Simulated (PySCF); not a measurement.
# Run report: P4S3, excited-state calculation

The run: excited-state calculation of P4S3 (tetraphosphorus trisulfide), SMILES s1p2sp3p1p3s2. Method and program: TDA PBE0/pcseg-1, vertical, gas phase, core orbitals frozen in the response (PySCF 2.14.0).

The geometry comes from this level: GFN2-xTB. It belongs to a series of runs on one base structure; here: PBE0/pcseg-1; 3 states, TDA.

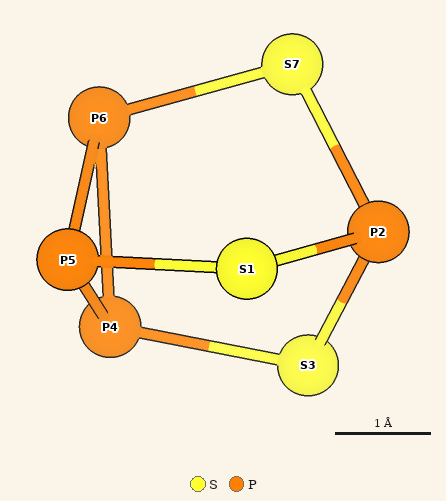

Figure 1. The structure as given in the input (ball-and-stick view, seen at a tilt; atoms are numbered from 1 in the order of the input). Bond lengths as drawn: P–P 2.25 Å and P–S 2.12 to 2.13 Å.

**Key numbers**

```json
{"quantity": "outcome", "value": "converged"}
{"quantity": "total energy", "value": "−2559.082821 hartree"}
{"quantity": "HOMO", "value": "−7.71 eV"}
{"quantity": "LUMO", "value": "−2.58 eV"}
{"quantity": "dipole moment", "value": "0.28 D"}
{"quantity": "mean polarisability", "value": "132.23 a.u."}
{"quantity": "lowest singlet excitation", "value": "3.88 eV"}
{"quantity": "hardware", "value": "1 CPU thread, shared host"}
{"quantity": "wall time", "value": "9.9 s"}
{"quantity": "peak memory", "value": "0.62 GiB"}
```

**Notes**

Settings chosen away from the usual ones: PBE0/pcseg-1; 3 states, TDA.

**Input file**
```
{"job": {"kind": "uv", "xc": "PBE0", "basis": "pcseg-1", "nstates": 3, "ntriplets": 5, "tda": true}, "charge": 0, "multiplicity": 1}
S      0.655207     1.842182    -0.452115
P      1.740035     0.012786    -0.275061
S      0.996629    -0.615747     1.624013
P     -1.107952    -0.440226     1.406896
P     -1.345004     1.266740    -0.034960
P     -1.445699    -0.851954    -0.775965
S      0.510118    -1.208878    -1.519885
```

The first line tells a small driver script what to run in PySCF; the rest is the geometry in Å.

Launched with:
```bash
OMP_NUM_THREADS=1 python <driver script> task.json out
```

**Output**
```
coarse grid: 11368 points
cycle   1  E = -2559.0015682112  dE =  1.192e+00  |g| = 2.998e-01  |ddm| = 4.206e+00
cycle   2  E = -2558.9768954473  dE =  2.467e-02  |g| = 4.112e-01  |ddm| = 1.078e+00
cycle   3  E = -2559.0319801028  dE = -5.508e-02  |g| = 2.731e-02  |ddm| = 6.486e-01
cycle   4  E = -2559.0320633680  dE = -8.327e-05  |g| = 2.341e-02  |ddm| = 8.278e-02
cycle   5  E = -2559.0322479841  dE = -1.846e-04  |g| = 8.108e-03  |ddm| = 4.958e-02
cycle   6  E = -2559.0322717079  dE = -2.372e-05  |g| = 1.421e-03  |ddm| = 1.492e-02
cycle   7  E = -2559.0322724003  dE = -6.925e-07  |g| = 4.366e-04  |ddm| = 2.990e-03
final grid: 82944 points
cycle   8  E = -2559.0828164043  dE = -9.986e-06  |g| = 3.824e-03  |ddm| = 3.771e-02
cycle   9  E = -2559.0828146982  dE =  1.706e-06  |g| = 4.459e-03  |ddm| = 1.428e-02
cycle  10  E = -2559.0828211757  dE = -6.478e-06  |g| = 7.459e-04  |ddm| = 7.725e-03
cycle  11  E = -2559.0828213582  dE = -1.824e-07  |g| = 3.001e-04  |ddm| = 1.739e-03
cycle  12  E = -2559.0828213904  dE = -3.220e-08  |g| = 4.892e-05  |ddm| = 5.417e-04
cycle  13  E = -2559.0828213912  dE = -7.858e-10  |g| = 1.437e-05  |ddm| = 8.853e-05
```

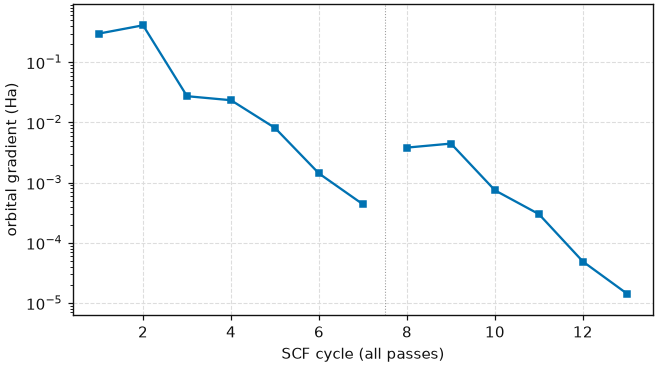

Figure 2. Convergence of the self-consistent field: orbital gradient against the SCF cycle. The dotted line marks the change from a coarse to the final integration grid. The first 7 cycles use a coarse grid, the final grid takes over at cycle 8, and the field converges after 13 cycles in all.

```
converged SCF energy = -2559.0828213912

Static polarisability (au): isotropic 132.231, principal 126.046 126.060 144.588

Singlet excitations
state   eV       nm        f      main configurations
  1   3.8795    319.6   0.00133   H->L 0.98
  2   3.8806    319.5   0.00134   H-1->L 0.98
  3   4.1833    296.4   0.00000   H-2->L 0.98

Triplet excitations (Tamm-Dancoff, eV): 3.5197 3.5203 3.8533 4.3473 4.4138
```

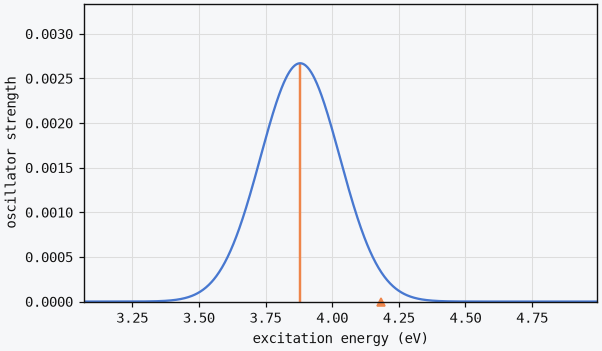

Figure 3. Computed excitations as sticks (degenerate states added up, dark ones marked on the axis), with a Gaussian envelope of 0.35 eV full width at half maximum, scaled to the tallest. Of the 3 states the lowest lies at 3.88 eV (f = 0.001); the strongest line is at 3.88 eV, or 320 nm (f = 0.003, summed over 2 states that lie within 0.004 eV).

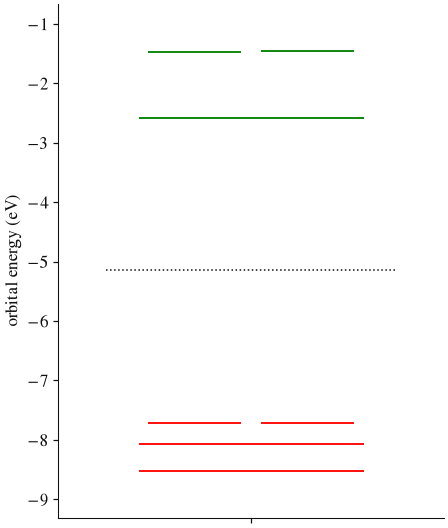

Figure 4. Orbital energies near the frontier; the dotted line parts filled from empty levels, and levels within 0.02 eV of each other stand side by side. Highest filled −7.71 eV, lowest empty −2.58 eV, 5.13 eV apart.

Hardware used: one thread of Arm Neoverse V1. The machine was shared with other jobs.
